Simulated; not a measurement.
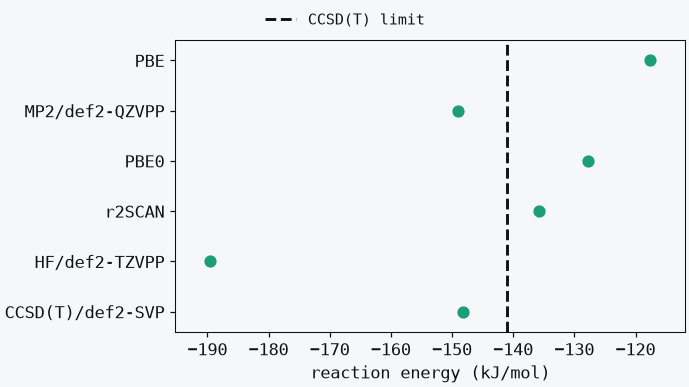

Electronic reaction energy of Al₂SiH₄ClF (F[SiH]([AlH2])[AlH][Cl]) + HCl (Cl) → AlHCl₂ ([Cl][AlH][Cl]) + AlSiH₄F (F[SiH2][AlH2]) (SMILES in brackets) at several levels (functionals in def2-TZVPP unless a basis is named), isolated molecules at PBE0-D4 triple-zeta geometries, minima by their frequencies, no zero-point or thermal terms. The line is frozen-core CCSD(T) at the basis limit (MP2 extrapolated from triple and quadruple zeta, plus CCSD(T) less MP2 in a smaller set). The distance of MP2/def2-QZVPP and CCSD(T)/def2-SVP to the limit includes basis error.

**Which level comes closest to the line (CCSD(T) limit), and which misses most?**

Closest r2SCAN (−135.7 kJ/mol), against −141.0 kJ/mol; farthest HF/def2-TZVPP (−189.5 kJ/mol).

**What range do the values span, the line included?**

From −189.5 kJ/mol (HF/def2-TZVPP) to −117.6 kJ/mol (PBE).

Known limits of this run: one conformer of each flexible molecule.
